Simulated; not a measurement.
# ScGa2S3: one candidate structure

Where does ScGa2S3 go from the start given, ScCo3B2 type (P6/mmm, No. 191)?

Method: DFT PBE, scalar-relativistic, plane waves, PAW.

## 1. The system as given

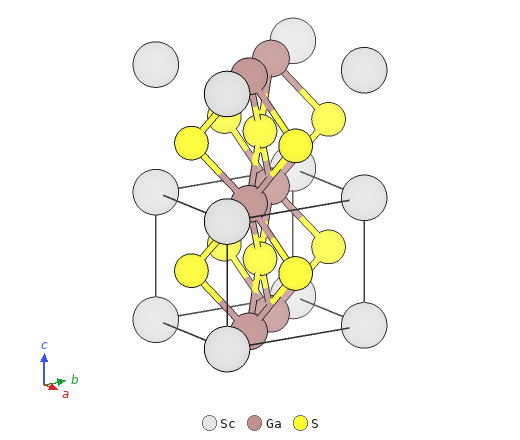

The starting structure, seen slightly off an axis (scandium white, gallium pink, sulfur yellow). 1×1×2 cells are drawn. Atoms on the faces are drawn again on the opposite ones.

Coordinates:

```cif
data_structure
_symmetry_space_group_name_H-M 'P 1'
_symmetry_Int_Tables_number 1
_cell_length_a 6.0281
_cell_length_b 6.0281
_cell_length_c 3.6706
_cell_angle_alpha 90.000
_cell_angle_beta 90.000
_cell_angle_gamma 120.000
_cell_volume 115.51
loop_
_atom_site_label
_atom_site_type_symbol
_atom_site_fract_x
_atom_site_fract_y
_atom_site_fract_z
_atom_site_occupancy
Sc1 Sc 0.00000 0.00000 0.00000 1
Ga1 Ga 0.33333 0.66667 0.00000 1
Ga2 Ga 0.66667 0.33333 0.00000 1
S1 S 0.50000 0.00000 0.50000 1
S2 S 0.50000 0.50000 0.50000 1
S3 S 0.00000 0.50000 0.50000 1
```

## 2. A first look at the start

input.yaml

```yaml
crystal:
  lattice:
    - [6.0281080374, 0.0, 0.0]
    - [-3.0140540187, 5.2204946971, 0.0]
    - [0.0, 0.0, 3.6706227787]
  atoms:
    - { symbol: Sc, position: [0.0, 0.0, 0.0] }
    - { symbol: Ga, position: [0.3333333333, 0.6666666667, 0.0] }
    - { symbol: Ga, position: [0.6666666667, 0.3333333333, 0.0] }
    - { symbol: S, position: [0.5, 0.0, 0.5] }
    - { symbol: S, position: [0.5, 0.5, 0.5] }
    - { symbol: S, position: [0.0, 0.5, 0.5] }
basis:
  ecutwfc: 420
kpoints:
  mp_grid: { grid: [6, 6, 6] }
hamiltonian:
  xc: pbe
scf:
  occupations: { method: gaussian, width: 0.1 }
  lower_state_search: "off"
output:
  forces: true
  stress: true
  eigenvalues: true
```

Run with:

```bash
$ dft run input.yaml --threads 1 --pin off --max-ram 2560MiB --backend cpu --events-out ev --progress --plain --runs-dir out
```

The program printed, cut to the lines that bear on the results:

```text
[...]
SCF converged after 8 iterations
Free energy (F): -12407.445322 eV
[...]
E sigma→0 (E₀):  -12407.430749 eV
Entropy (-TS):   -0.029146 eV (-4.858 meV/atom)
Fermi energy:    9.182254 eV
[...]
--- Forces (eV/Å), atoms counted from 1 ---
  atom   1  Sc     0.00000000     0.00000000     0.00000000
  atom   2  Ga    -0.00000000     0.00000000     0.00000000
  atom   3  Ga     0.00000000    -0.00000000     0.00000000
  atom   4  S      0.00000000     0.00000000     0.00000000
  atom   5  S     -0.00000000    -0.00000000     0.00000000
  atom   6  S      0.00000000     0.00000000     0.00000000
[...]
--- Stress (GPa, compression-positive) ---
       10.581605      -0.000000       0.000000
       -0.000000      10.581605       0.000000
        0.000000       0.000000     -12.501908
  P = ⅓ Tr σ = 2.8871 GPa (28.871 kbar)
--- Band table (eV; the first three rows and the last of 28) ---
[...]
```

Run time: 5.7 s. Hardware: 1 thread of Arm Neoverse V2, shared host; peak memory 0.41 GiB.

Read-out: pressure 2.9 GPa, largest force 0.00 eV/Å, gap on this mesh none (metal). The gap decides the next run's mesh: 6×6×10 points.

[end of part 1 of 2]
